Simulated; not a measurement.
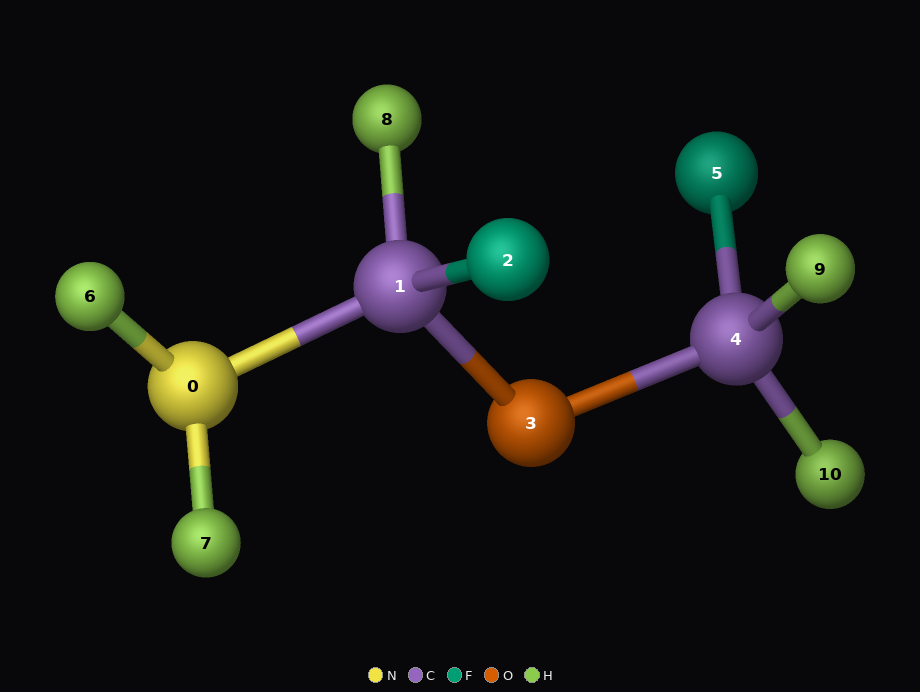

The structure as it stands in the input. Atoms are numbered from 0, in the order of the input.

The calculation was set up as follows.

```yaml
crystal:
  periodic: [false, false, false]
  atoms:
    - {symbol: N, position_ang: [-0.004132, -1.846916, -0.470830]}
    - {symbol: C, position_ang: [0.279977, -0.620889, 0.130346]}
    - {symbol: F, position_ang: [1.605468, -0.200414, -0.083092]}
    - {symbol: O, position_ang: [-0.552668, 0.328073, -0.435869]}
    - {symbol: C, position_ang: [-0.489215, 1.581956, 0.133424]}
    - {symbol: F, position_ang: [-1.098155, 1.580868, 1.367329]}
    - {symbol: H, position_ang: [0.588856, -2.583263, -0.117523]}
    - {symbol: H, position_ang: [0.065246, -1.787627, -1.478638]}
    - {symbol: H, position_ang: [0.174063, -0.673332, 1.217423]}
    - {symbol: H, position_ang: [0.542231, 1.912913, 0.279579]}
    - {symbol: H, position_ang: [-1.046171, 2.251931, -0.521550]}
basis:
  gaussian: {orbitals: def2-SVP}
magnetization: {spin_polarized: true, initial_magnetization: 0}
hamiltonian: {xc: {name: PBE}}
md: {timestep: 0.5 fs, n_steps: 30, ensemble: nvt_nose_hoover, temperature: 300, initial_velocities: maxwell_boltzmann, seed: 582}
```

It was started with:

```sh
dft run in.yaml --threads 4 --pin off --events-out ev --progress --plain --max-ram 10444MiB
```

Output (its end):

```
mean field -11105.72570427 eV, -408.1278919007 hartree, gradient 1.9e-5 eV, S^2 0.000000; 1 other end points of the search recorded, 0 dependent functions left out
the calculation of the forces begins
reference -11105.72573401 eV, -408.1278929935 hartree; 25, 25 occupied and 84, 84 virtual orbitals, 1217 factors
md step    30: t =    15.00 fs  T =   132.2 K  F+E_penalty+E_count = -11105.72570427 eV  E_kin = 0.153753 eV  conserved = -11105.57364340 eV  (32 SCF iters)
Total energy: -11105.72573401 eV, -408.1278929935 hartree
Atom 0 at    -0.010062    -1.887769    -0.493247 Å, force     0.926191     0.739692     0.801138 eV/Å
Atom 1 at     0.302231    -0.633838     0.149523 Å, force    -0.714024    -0.197001    -0.842789 eV/Å
Atom 2 at     1.629017    -0.246241    -0.093995 Å, force     0.202059     0.061791     0.315338 eV/Å
Atom 3 at    -0.522521     0.336064    -0.454343 Å, force    -0.341422    -0.011094     0.683875 eV/Å
Atom 4 at    -0.545230     1.601472     0.142364 Å, force     0.354393     1.315127    -1.537487 eV/Å
Atom 5 at    -1.122763     1.628782     1.406252 Å, force     0.430942    -0.189456    -0.734304 eV/Å
Atom 6 at     0.762309    -2.517677    -0.154806 Å, force    -0.752924     0.201565    -0.804828 eV/Å
Atom 7 at     0.069754    -1.682833    -1.512318 Å, force     0.166507    -0.509870     0.423763 eV/Å
Atom 8 at     0.142940    -0.676644     1.252318 Å, force     0.204402     0.008621    -0.067930 eV/Å
Atom 9 at     0.514017     2.053107     0.140926 Å, force    -0.833080    -0.535642     0.642173 eV/Å
Atom 10 at    -1.138622     2.267930    -0.605246 Å, force     0.356958    -0.883731     1.121050 eV/Å
Dipole moment:     0.217977    -0.056875    -0.147081 e Å
```

Self-consistency was reached.

The calculation behind this (11 atoms in its input) took 38 s on 4 threads of Intel Xeon Platinum 8488C. The host was shared, and the program was a development build.
